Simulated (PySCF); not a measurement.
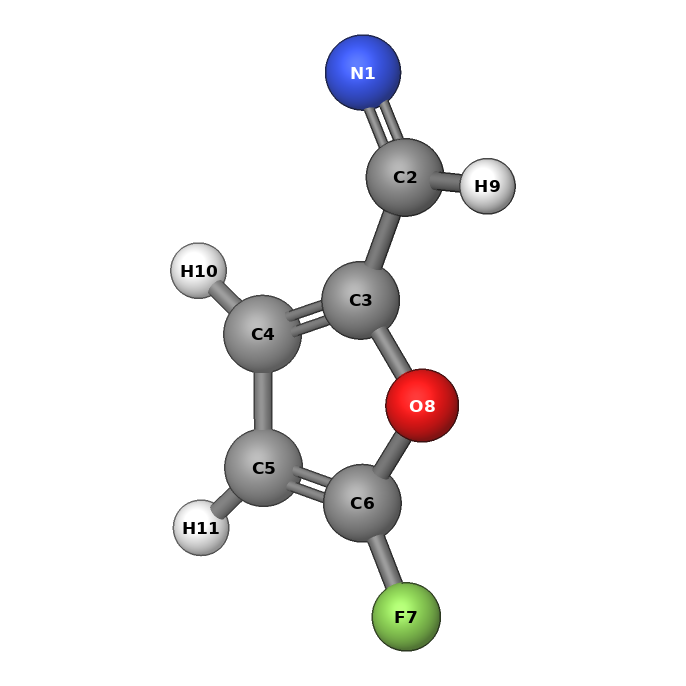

State: neutral, doublet. The geometry was computed by an optimisation with GFN2-xTB. No frequency run is at hand to confirm it as a minimum. Level of theory: UKS B3LYP, pcH-1 on C F H N O, non-relativistic (PySCF 2.14.0).

Give the isotropic hyperfine couplings (Fermi-contact term alone) of N1, C2, C3, C4, C5, C6, F7, O8, H9, H10, H11.

```
atom  isotope  a_iso (MHz)
  N1      14N         23.1
  C2      13C        −66.0
  C3      13C        140.2
  C4      13C         −5.1
  C5      13C          1.9
  C6      13C          2.1
  F7      19F         −1.6
  O8      17O         −3.0
  H9       1H        269.1
 H10       1H          2.2
 H11       1H          0.9
```

The PySCF run behind this (11 atoms in its input) needed 1.7 min (wall time) on one thread of Intel Xeon at 2.5 GHz, with a peak memory of 0.89 GiB. The host was shared with other jobs, which can slow a run.
